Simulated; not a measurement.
## Electronic structure of FH₇O₃Si₃···H₄OSi in real space

Input file:

```
crystal:
  periodic: [false, false, false]
  atoms:
    - {symbol: Si, position_ang: [-1.061128, 0.815180, 1.218966]}
    - {symbol: O, position_ang: [-0.157217, 0.207820, -1.946085]}
    - {symbol: Si, position_ang: [0.745238, -1.141082, -2.202389]}
    - {symbol: O, position_ang: [-0.103006, 2.014572, 0.774046]}
    - {symbol: Si, position_ang: [1.233972, 2.473923, -0.072786]}
    - {symbol: O, position_ang: [-0.222112, -0.497654, 1.580639]}
    - {symbol: Si, position_ang: [-0.154180, -2.123239, 1.807238]}
    - {symbol: F, position_ang: [-1.890037, 1.311941, 2.471739]}
    - {symbol: H, position_ang: [-0.987170, 0.130872, -1.455415]}
    - {symbol: O, position_ang: [-2.131569, 0.398630, 0.047739]}
    - {symbol: H, position_ang: [1.325157, -1.669137, -0.935621]}
    - {symbol: H, position_ang: [-0.056154, -2.229638, -2.825931]}
    - {symbol: H, position_ang: [1.847840, -0.741577, -3.107951]}
    - {symbol: H, position_ang: [2.140246, 1.318643, -0.279760]}
    - {symbol: H, position_ang: [0.825141, 3.064696, -1.366569]}
    - {symbol: H, position_ang: [1.927212, 3.500082, 0.745170]}
    - {symbol: H, position_ang: [-0.840077, -2.815519, 0.688120]}
    - {symbol: H, position_ang: [-0.821278, -2.466794, 3.087520]}
    - {symbol: H, position_ang: [1.271760, -2.518335, 1.856359]}
    - {symbol: H, position_ang: [-2.892736, 0.966616, -0.085029]}
basis:
  gaussian: {orbitals: def2-TZVPP}
hamiltonian: {xc: pbe0, dispersion: d4}
output: {orbitals: {seedname: orbitals}}
```

Command:

```sh
dft run in.yaml --threads 4 --pin off --events-out ev --progress --plain --max-ram 41984MiB --backend cuda --devices 0, --max-vram 37GiB
```

The product side of a reaction path; geometry: PBE0-D4/def2-TZVP.

Computed with an electronic-structure code, RKS PBE0-D4/def2-TZVPP.

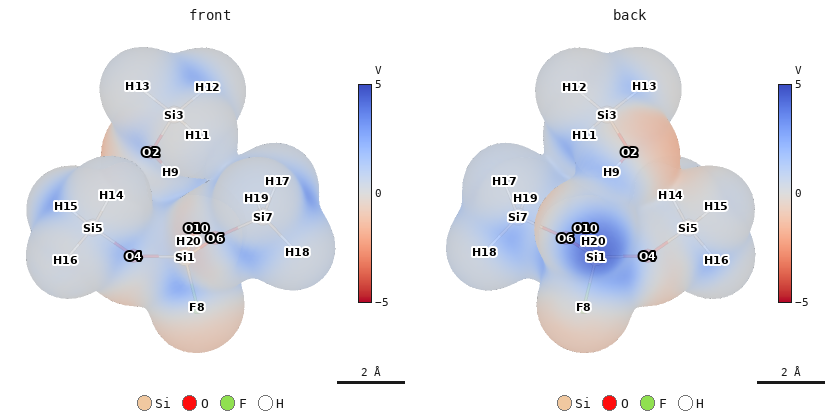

Figure 1. The molecular electrostatic potential painted on the density surface at 0.004 e/bohr³, seen from the front and from behind; red is negative and blue positive.

Describe the electrostatic potential map.

The most negative region (about −1.4 V) lies over O2, the most positive (about +4.0 V) over H20. O2 is a likely acceptor of a hydrogen bond.

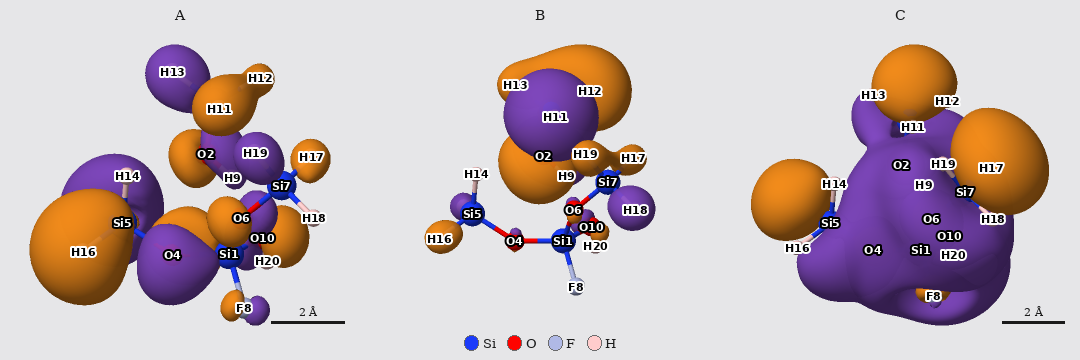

Figure 2. Three frontier orbitals at ±0.04 Å⁻³ᐟ² (orange and purple are the two phases), in no order.

Which picture is the HOMO−1, the HOMO and the LUMO?

A is the HOMO−1 (−9.02 eV). Its weight (Hirshfeld) is mainly on Si5 (about 25 %), O4 (about 20 %), H16 (about 20 %) and H15 (about 20 %). B is the HOMO (−8.64 eV). It lies mainly on O2 (about 40 %), Si3 (about 20 %), H11 (about 20 %) and H12 (about 15 %). C is the LUMO (−0.42 eV). Its weight (Hirshfeld) is mainly on Si7 (about 20 %), Si1 (about 10 %), Si5 (about 10 %), Si3 (about 10 %) and H20 (about 10 %).

What is the HOMO–LUMO gap?

8.22 eV between the orbital energies.

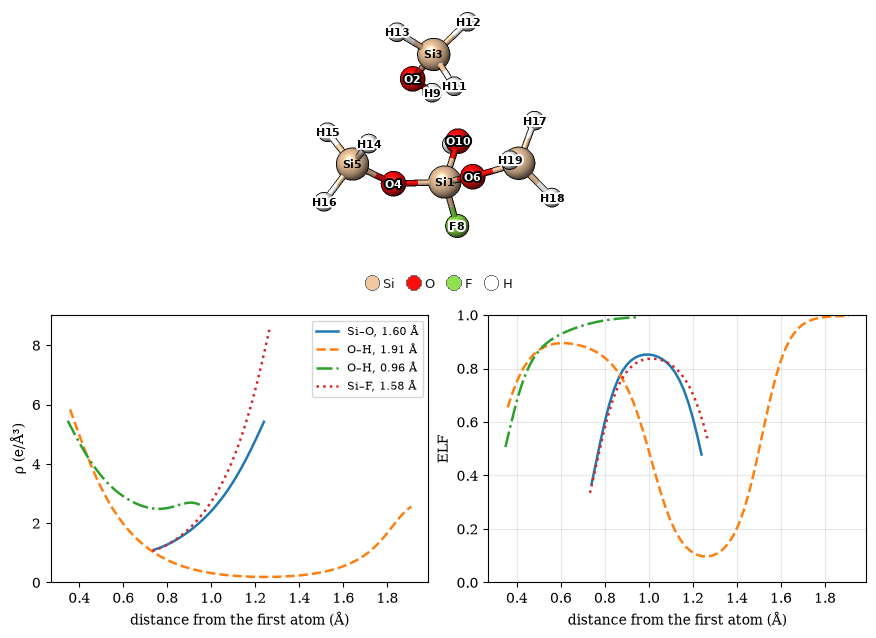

Figure 3. Total electron density and electron localisation function along straight lines between neighbouring atoms. The curves leave out the atomic cores. The structure is drawn too.

Compare the contacts.

Si–O (1.60 Å): the density is about 1.3 e/Å³ at the midpoint; the ELF peaks at about 0.85 between the atoms; a polar covalent bond.
O10···H9 (1.91 Å): the density falls to about 0.19 e/Å³ on the way; the ELF dips to about 0.10 between them (by its geometry a hydrogen bond between the two molecules, with no shared pair).
O–H (0.96 Å): ρ at the midpoint is about 3.8 e/Å³; the ELF climbs to about 1 towards the hydrogen, as it does in any bond to H (a covalent bond by its length).
Si–F (1.58 Å): ρ at the midpoint is about 1.2 e/Å³; the ELF peaks at about 0.85 in the valence shell of F, 0.6 Å from its nucleus, and is about 0.55 at the midpoint.

Timing: the PBE0-D4/def2-TZVPP run behind this (20 atoms in its input) took 2.1 s on one NVIDIA H100 GPU, with 4 threads of AMD EPYC 7R13. The host and GPU were shared, and the program was a development build.
